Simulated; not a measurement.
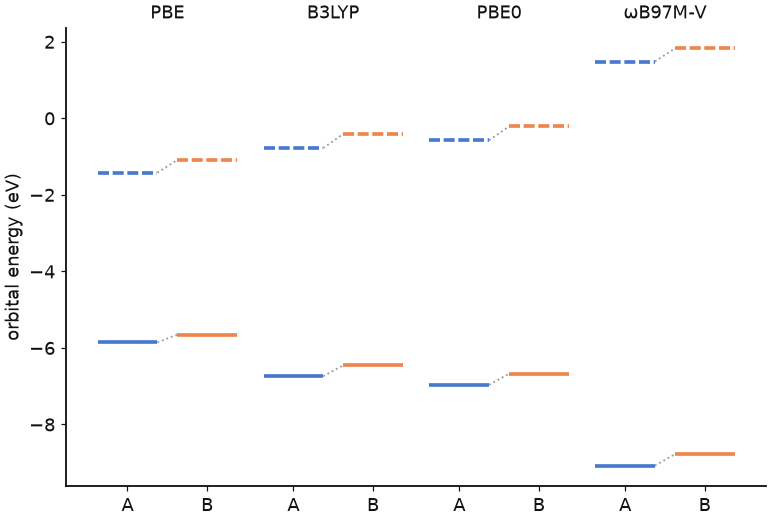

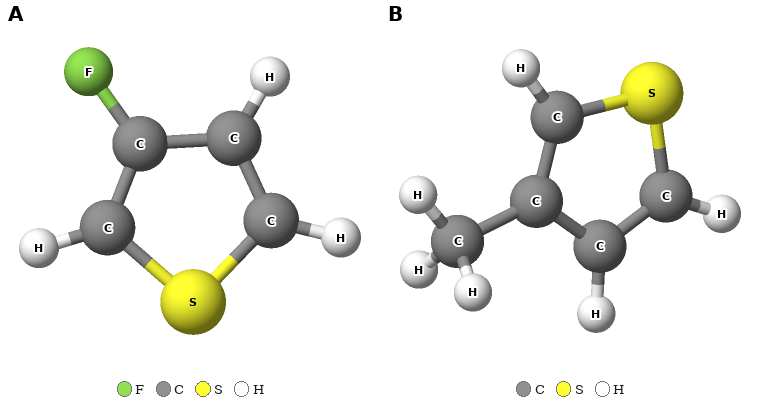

One change: A, C₄H₃FS (SMILES Fc1ccsc1), becomes B, C₅H₆S (SMILES Cc1ccsc1). F on C is replaced by CH₃. HOMO (solid) and LUMO (dashed) computed in def2-TZVPP at PBE0-D4/def2-TZVP geometries, both minima by their frequencies, gas phase. Empty levels above zero depend strongly on the basis.

> What does the change do to HOMO and LUMO?

PBE: the HOMO rises by 0.21 eV, the LUMO rises by 0.33 eV, and the separation goes from 4.44 to 4.56 eV. B3LYP: the HOMO rises by 0.29 eV, the LUMO rises by 0.37 eV, and the separation goes from 5.97 to 6.04 eV. PBE0: the HOMO rises by 0.29 eV, the LUMO rises by 0.36 eV, and the separation goes from 6.39 to 6.46 eV. ωB97M-V: the HOMO rises by 0.29 eV, the LUMO rises by 0.34 eV, and the separation goes from 10.56 to 10.61 eV.

> Do the functionals agree on the effect?

They agree on the direction for both levels; the HOMO shift lies between 0.21 and 0.29 eV and the LUMO shift between 0.33 and 0.37 eV, while the separations themselves differ by up to 6.1 eV between functionals.
